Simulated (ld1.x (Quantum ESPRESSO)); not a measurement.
# A TM potential for niobium, from input to tests, part 2 of 2

Do these settings give a usable potential? It is generated, then checked for transferability, scattering, ghosts and hardness.

ld1.x (Quantum ESPRESSO) 7.5; PBEsol, scalar-relativistic. Earlier steps stand in the parts before.

### Step 3. Configuration tests

File Nb.test.in:

```
 &input
   title='Nb', zed=41., rel=1, dft='PBESOL', iswitch=2,
   config='[Kr] 4d4 5s0.5 5p0'
 /
 &test
   file_pseudo='Nb.UPF', nconf=8,
   configts(1)='4s2 4p6 4d4 5s0.5 5p0',
   configts(2)='4s2 4p6 4d4 5s1 5p0',
   configts(3)='4s2 4p6 4d4 5s0 5p0',
   configts(4)='4s2 4p6 4d3 5s0 5p0',
   configts(5)='4s2 4p6 4d4.5 5s0.5 5p0',
   configts(6)='4s2 4p6 4d2 5s0 5p0',
   configts(7)='4s2 4p5 4d4 5s1 5p0',
   configts(8)='4s2 4p6 4d1 5s0 5p0'
 /
```

Started as:

```bash
ld1.x < Nb.test.in > Nb.test.out
```

Nb.test.out, the pseudopotential blocks, each with the warnings that came before it:

```text
     Warning: convergence not achieved
     ---------------------- Testing the pseudopotential ----------------------

     Nb
     scalar relativistic calculation

     atomic number is 41.00   valence charge is 13.00
     dft =PBESOL   lsd =0 sic =0 latt =0  beta=0.20 tr2=1.0E-14
     mesh =1227 r(mesh) = 100.62774 xmin = -7.00 dx = 0.01250

     n l     nl             e AE (Ry)        e PS (Ry)    De AE-PS (Ry)
     1 0     4S   1( 2.00)       -4.51208       -4.51208       -0.00000
     2 1     4P   1( 6.00)       -2.76002       -2.76003        0.00001
     3 2     4D   1( 4.00)       -0.44451       -0.44451       -0.00000
     2 0     5S   1( 0.50)       -0.48729       -0.52268        0.03538  !
     3 1     5P   1( 0.00)       -0.24146       -0.24174        0.00027

     eps = 9.9E-13  iter =201

     Etot =   -7634.802119 Ry,   -3817.401059 Ha, -103876.774681 eV
     Etotps =  -113.937030 Ry,     -56.968515 Ha,   -1550.192271 eV

     Ekin =      35.763495 Ry,      17.881748 Ha,     486.587140 eV
     Encl =    -235.143217 Ry,    -117.571609 Ha,   -3199.286456 eV
     Ehrt =      90.300244 Ry,      45.150122 Ha,    1228.597405 eV
     Ecxc =     -13.003189 Ry,      -6.501594 Ha,    -176.917397 eV
     Epseu=       8.145637 Ry,       4.072818 Ha,     110.827037 eV

     ---------------------- End of pseudopotential test ----------------------

     Warning: convergence not achieved
     ---------------------- Testing the pseudopotential ----------------------

     Nb
     scalar relativistic calculation

     atomic number is 41.00   valence charge is 13.00
     dft =PBESOL   lsd =0 sic =0 latt =0  beta=0.20 tr2=1.0E-14
     mesh =1227 r(mesh) = 100.62774 xmin = -7.00 dx = 0.01250

     n l     nl             e AE (Ry)        e PS (Ry)    De AE-PS (Ry)
     1 0     4S   1( 2.00)       -4.28870       -4.27702       -0.01168  !
     2 1     4P   1( 6.00)       -2.53511       -2.52506       -0.01005  !
     3 2     4D   1( 4.00)       -0.22458       -0.21779       -0.00678  !
     2 0     5S   1( 1.00)       -0.29496       -0.32139        0.02644  !
     3 1     5P   1( 0.00)       -0.07976       -0.07735       -0.00240

     eps = 8.2E-13  iter =201

     Etot =   -7634.997112 Ry,   -3817.498556 Ha, -103879.427706 eV
     Etotps =  -114.147426 Ry,     -57.073713 Ha,   -1553.054846 eV
     dEtot_ae =      -0.194994 Ry
     dEtot_ps =      -0.210395 Ry,   Delta E=       0.015402 Ry

     Ekin =      35.589258 Ry,      17.794629 Ha,     484.216521 eV
     Encl =    -238.192002 Ry,    -119.096001 Ha,   -3240.767279 eV
     Ehrt =      93.279000 Ry,      46.639500 Ha,    1269.125452 eV
     Ecxc =     -13.127259 Ry,      -6.563629 Ha,    -178.605453 eV
     Epseu=       8.303577 Ry,       4.151788 Ha,     112.975914 eV

     ---------------------- End of pseudopotential test ----------------------

     Warning: convergence not achieved
     ---------------------- Testing the pseudopotential ----------------------

     Nb
     scalar relativistic calculation

     atomic number is 41.00   valence charge is 13.00
     dft =PBESOL   lsd =0 sic =0 latt =0  beta=0.20 tr2=1.0E-14
     mesh =1227 r(mesh) = 100.62774 xmin = -7.00 dx = 0.01250

     n l     nl             e AE (Ry)        e PS (Ry)    De AE-PS (Ry)
     1 0     4S   1( 2.00)       -4.75904       -4.77460        0.01555  !
     2 1     4P   1( 6.00)       -3.00825       -3.02166        0.01341  !
     3 2     4D   1( 4.00)       -0.68389       -0.69304        0.00915  !
     2 0     5S   1( 0.00)       -0.69013       -0.73721        0.04708  !
     3 1     5P   1( 0.00)       -0.41601       -0.42098        0.00497

     eps = 2.5E-13  iter =201

     Etot =   -7634.508194 Ry,   -3817.254097 Ha, -103872.775634 eV
     Etotps =  -113.622562 Ry,     -56.811281 Ha,   -1545.913708 eV
     dEtot_ae =       0.293925 Ry
     dEtot_ps =       0.314469 Ry,   Delta E=      -0.020544 Ry

     Ekin =      35.912529 Ry,      17.956265 Ha,     488.614851 eV
     Encl =    -231.725093 Ry,    -115.862547 Ha,   -3152.780504 eV
     Ehrt =      87.113555 Ry,      43.556777 Ha,    1185.240295 eV
     Ecxc =     -12.870994 Ry,      -6.435497 Ha,    -175.118788 eV
     Epseu=       7.947441 Ry,       3.973720 Ha,     108.130439 eV

     ---------------------- End of pseudopotential test ----------------------

     Warning: convergence not achieved
     ---------------------- Testing the pseudopotential ----------------------

     Nb
     scalar relativistic calculation

     atomic number is 41.00   valence charge is 13.00
     dft =PBESOL   lsd =0 sic =0 latt =0  beta=0.20 tr2=1.0E-14
     mesh =1227 r(mesh) = 100.62774 xmin = -7.00 dx = 0.01250

     n l     nl             e AE (Ry)        e PS (Ry)    De AE-PS (Ry)
     1 0     4S   1( 2.00)       -5.57327       -5.59099        0.01771  !
     2 1     4P   1( 6.00)       -3.80928       -3.82526        0.01598  !
     3 2     4D   1( 3.00)       -1.40228       -1.41446        0.01217  !
     2 0     5S   1( 0.00)       -1.23580       -1.30869        0.07289  !
     3 1     5P   1( 0.00)       -0.88659       -0.89379        0.00721  !

     eps = 9.7E-13  iter =201

     Etot =   -7633.477140 Ry,   -3816.738570 Ha, -103858.747435 eV
     Etotps =  -112.580803 Ry,     -56.290402 Ha,   -1531.739862 eV
     dEtot_ae =       1.324978 Ry
     dEtot_ps =       1.356227 Ry,   Delta E=      -0.031249 Ry

     Ekin =      34.526116 Ry,      17.263058 Ha,     469.751743 eV
     Encl =    -220.902124 Ry,    -110.451062 Ha,   -3005.526516 eV
     Ehrt =      77.937472 Ry,      38.968736 Ha,    1060.393325 eV
     Ecxc =     -12.212650 Ry,      -6.106325 Ha,    -166.161563 eV
     Epseu=       8.070383 Ry,       4.035191 Ha,     109.803150 eV

     ---------------------- End of pseudopotential test ----------------------

     Warning: convergence not achieved
     ---------------------- Testing the pseudopotential ----------------------

     Nb
     scalar relativistic calculation

     atomic number is 41.00   valence charge is 13.00
     dft =PBESOL   lsd =0 sic =0 latt =0  beta=0.20 tr2=1.0E-14
     mesh =1227 r(mesh) = 100.62774 xmin = -7.00 dx = 0.01250

     n l     nl             e AE (Ry)        e PS (Ry)    De AE-PS (Ry)
     1 0     4S   1( 2.00)       -4.21616       -4.21746        0.00130
     2 1     4P   1( 6.00)       -2.46646       -2.46715        0.00069
     3 2     4D   1( 4.50)       -0.17815       -0.17816        0.00001
     2 0     5S   1( 0.50)       -0.27345       -0.30183        0.02838  !
     3 1     5P   1( 0.00)       -0.06940       -0.06967        0.00027

     eps = 2.9E-13  iter =201

     Etot =   -7634.955548 Ry,   -3817.477774 Ha, -103878.862200 eV
     Etotps =  -114.090456 Ry,     -57.045228 Ha,   -1552.279736 eV
     dEtot_ae =      -0.153430 Ry
     dEtot_ps =      -0.153426 Ry,   Delta E=      -0.000004 Ry

     Ekin =      36.067720 Ry,      18.033860 Ha,     490.726323 eV
     Encl =    -238.991131 Ry,    -119.495566 Ha,   -3251.639991 eV
     Ehrt =      93.956068 Ry,      46.978034 Ha,    1278.337433 eV
     Ecxc =     -13.219035 Ry,      -6.609518 Ha,    -179.854140 eV
     Epseu=       8.095923 Ry,       4.047961 Ha,     110.150639 eV

     ---------------------- End of pseudopotential test ----------------------

     ---------------------- Testing the pseudopotential ----------------------

     Nb
     scalar relativistic calculation

     atomic number is 41.00   valence charge is 13.00
     dft =PBESOL   lsd =0 sic =0 latt =0  beta=0.20 tr2=1.0E-14
     mesh =1227 r(mesh) = 100.62774 xmin = -7.00 dx = 0.01250

     n l     nl             e AE (Ry)        e PS (Ry)    De AE-PS (Ry)
     1 0     4S   1( 2.00)       -6.53224       -6.55063        0.01839  !
     2 1     4P   1( 6.00)       -4.74700       -4.76374        0.01673  !
     3 2     4D   1( 2.00)       -2.24627       -2.26024        0.01397  !
     2 0     5S   1( 0.00)       -1.86517       -1.97564        0.11048  !
     3 1     5P   1( 0.00)       -1.44550       -1.45509        0.00959  !

     eps = 7.6E-15  iter = 29

     Etot =   -7631.661960 Ry,   -3815.830980 Ha, -103834.050648 eV
     Etotps =  -110.752397 Ry,     -55.376199 Ha,   -1506.863129 eV
     dEtot_ae =       3.140159 Ry
     dEtot_ps =       3.184633 Ry,   Delta E=      -0.044475 Ry

     Ekin =      32.334163 Ry,      16.167082 Ha,     439.928700 eV
     Encl =    -208.002039 Ry,    -104.001019 Ha,   -2830.011910 eV
     Ehrt =      68.023037 Ry,      34.011518 Ha,     925.500560 eV
     Ecxc =     -11.387864 Ry,      -5.693932 Ha,    -154.939777 eV
     Epseu=       8.280306 Ry,       4.140153 Ha,     112.659298 eV

     ---------------------- End of pseudopotential test ----------------------

     Warning: convergence not achieved
     ---------------------- Testing the pseudopotential ----------------------

     Nb
     scalar relativistic calculation

     atomic number is 41.00   valence charge is 13.00
     dft =PBESOL   lsd =0 sic =0 latt =0  beta=0.20 tr2=1.0E-14
     mesh =1227 r(mesh) = 100.62774 xmin = -7.00 dx = 0.01250

     n l     nl             e AE (Ry)        e PS (Ry)    De AE-PS (Ry)
     1 0     4S   1( 2.00)       -5.12319       -5.10468       -0.01851  !
     2 1     4P   1( 5.00)       -3.34373       -3.32232       -0.02141  !
     3 2     4D   1( 4.00)       -0.91527       -0.89946       -0.01581  !
     2 0     5S   1( 1.00)       -0.79460       -0.84455        0.04996  !
     3 1     5P   1( 0.00)       -0.48679       -0.48098       -0.00582  !

     eps = 2.8E-14  iter =201

     Etot =   -7632.077115 Ry,   -3816.038558 Ha, -103839.699119 eV
     Etotps =  -111.241462 Ry,     -55.620731 Ha,   -1513.517200 eV
     dEtot_ae =       2.725004 Ry
     dEtot_ps =       2.695568 Ry,   Delta E=       0.029436 Ry

     Ekin =      35.854879 Ry,      17.927439 Ha,     487.830479 eV
     Encl =    -226.632266 Ry,    -113.316133 Ha,   -3083.489062 eV
     Ehrt =      83.769868 Ry,      41.884934 Ha,    1139.747110 eV
     Ecxc =     -12.369379 Ry,      -6.184689 Ha,    -168.293968 eV
     Epseu=       8.135436 Ry,       4.067718 Ha,     110.688240 eV

     ---------------------- End of pseudopotential test ----------------------

     ---------------------- Testing the pseudopotential ----------------------

     Nb
     scalar relativistic calculation

     atomic number is 41.00   valence charge is 13.00
     dft =PBESOL   lsd =0 sic =0 latt =0  beta=0.20 tr2=1.0E-14
     mesh =1227 r(mesh) = 100.62774 xmin = -7.00 dx = 0.01250

     n l     nl             e AE (Ry)        e PS (Ry)    De AE-PS (Ry)
     1 0     4S   1( 2.00)       -7.59920       -7.61648        0.01728  !
     2 1     4P   1( 6.00)       -5.78640       -5.80133        0.01493  !
     3 2     4D   1( 1.00)       -3.18815       -3.20172        0.01356  !
     2 0     5S   1( 0.00)       -2.56199       -2.72605        0.16406  !
     3 1     5P   1( 0.00)       -2.07588       -2.08818        0.01231  !

     eps = 9.4E-15  iter =127

     Etot =   -7628.952190 Ry,   -3814.476095 Ha, -103797.182353 eV
     Etotps =  -108.028521 Ry,     -54.014261 Ha,   -1469.802912 eV
     dEtot_ae =       5.849928 Ry
     dEtot_ps =       5.908509 Ry,   Delta E=      -0.058581 Ry

     Ekin =      29.373706 Ry,      14.686853 Ha,     399.649630 eV
     Encl =    -193.494368 Ry,     -96.747184 Ha,   -2632.624995 eV
     Ehrt =      57.966858 Ry,      28.983429 Ha,     788.679278 eV
     Ecxc =     -10.444354 Ry,      -5.222177 Ha,    -142.102681 eV
     Epseu=       8.569637 Ry,       4.284819 Ha,     116.595856 eV

     ---------------------- End of pseudopotential test ----------------------
```

Excitation and ionisation energies from 4s2 4p6 4d4 5s0.5 5p0, with the error of the potential. A star marks tests that logged a warning.

```tsv
valence configuration	charge	ΔE all-electron (eV)	error AE − PS (meV)
4s2 4p6 4d4 5s1 5p0 *	0	-2.653	+210
4s2 4p6 4d4 5s0 5p0 *	+1	3.999	-280
4s2 4p6 4d3 5s0 5p0 *	+2	18.027	-425
4s2 4p6 4d4.5 5s0.5 5p0 *	0	-2.088	-0.1
4s2 4p6 4d2 5s0 5p0	+3	42.724	-605
4s2 4p5 4d4 5s1 5p0 *	+1	37.076	+400
4s2 4p6 4d1 5s0 5p0	+4	79.592	-797
```

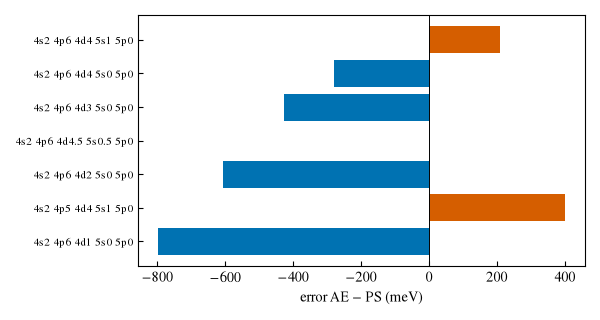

Error of the potential in each test configuration.

### Step 4. Logarithmic derivatives

Taken from the files of the generation run. The phase is arctan(r·u′/u) with u = r·R, unwrapped, with energies in Ry. A pole is an energy at which the radial function vanishes at the test radius. The pseudo phase is shifted by a multiple of π to meet the all-electron one at the reference energy. Levels narrower than the energy grid can be missing from the poles. The last column is the largest difference on the grid between −1 and +1 Ry.

```tsv
channel	radius (bohr)	reference (Ry)	poles AE	poles PS	window around the reference with phases within 0.05 rad (Ry)	largest difference near zero (rad)
s	2.21	-4.51	-4.28	-4.28, 2.98	below -0.9	0.786
p	2.21	-2.76	-2.31	-2.31	below 1.8	0.006
d	2.21	-0.44	0.83	0.84	below 4.5	0.001
```

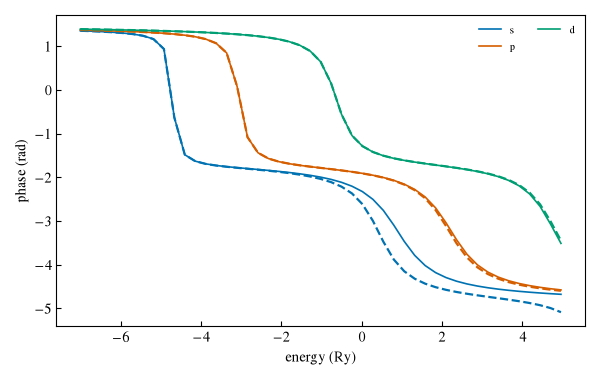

All-electron (solid) and pseudo (dashed) phases against energy.

### Step 5. Plane-wave convergence, by spherical Bessel functions

This step uses the generator's waves and projectors in a separate script. Basis: spherical Bessel functions vanishing at 20 bohr, q² up to the cutoff; potential fixed at the reference.

All-electron valence levels (Ry): 4s -4.5121, 5s -0.4873, 4p -2.7600, 5p -0.2415, 4d -0.4445. The lowest levels of each channel (Ry) by cutoff; the last column sums, over occupied levels, occupation times the distance from the level at 400 Ry. A positive value at high cutoff is not a bound level.

```csv
cutoff (Ry),s #1,s #2,p #1,p #2,d #1,f #1,Σ f·Δε (mRy)
8,-4.4821,-0.5061,-2.3114,-0.2049,-0.2025,0.0266,3728.0
12,-4.4877,-0.5190,-2.6464,-0.2304,-0.2959,0.0266,1326.9
18,-4.5022,-0.5208,-2.7500,-0.2407,-0.3903,0.0266,297.7
25,-4.5101,-0.5212,-2.7546,-0.2416,-0.4278,0.0266,104.0
40,-4.5115,-0.5225,-2.7590,-0.2417,-0.4443,0.0266,8.4
50,-4.5120,-0.5227,-2.7599,-0.2417,-0.4445,0.0266,1.3
60,-4.5121,-0.5227,-2.7599,-0.2417,-0.4445,0.0266,1.0
80,-4.5121,-0.5227,-2.7600,-0.2417,-0.4445,0.0266,0.1
400,-4.5121,-0.5227,-2.7600,-0.2417,-0.4445,0.0266,0.0
```

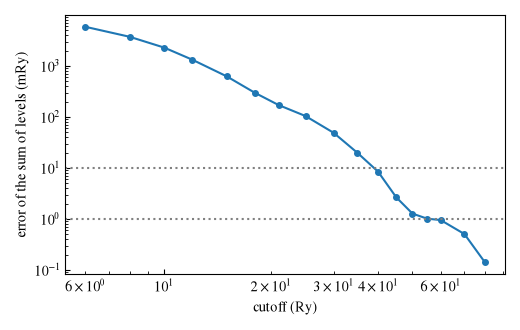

Occupation-weighted error of the valence levels against the cutoff; the dotted lines mark 10 and 1 mRy.

The sum stays within 10 mRy from 40 Ry and within 1 mRy from 60 Ry. The sum leaves out empty levels, which can need more. Ghost test: no level below the all-electron spectrum of its channel (s, p, d, f tested).

### Step 6. Outcome

This closing draws on all 2 parts.

| quantity | value |
| --- | --- |
| cutoffs for 10 and 1 mRy, occupied levels | 40 Ry and 60 Ry |
| bound ghosts | none found |
| largest miss of a reference level | 481 meV (5s) |
| largest test error (AE − PS) | -797 meV, for 4s2 4p6 4d1 5s0 5p0 |
| largest phase difference near zero energy, channels read | 0.786 rad |

In words: Already in the reference configuration the 5s level is off by 481 meV; it has no partial wave or projector of its own. By total energies transferability is poor: the largest error is 797 meV on 79.6 eV, for 4s2 4p6 4d1 5s0 5p0. That test lies far up in energy; among those under 40 eV, nearer to bonding, the largest error is 425 meV. By its cutoff, 40 Ry for the looser tolerance, it is of middling hardness. No bound ghost shows below the valence levels. Of the channels read, s scatters worst near zero energy, by up to 0.79 rad. All of this concerns the isolated atom, not yet a solid.

Time and hardware: the run behind this needed 4.7 s on one thread (processor not recorded).
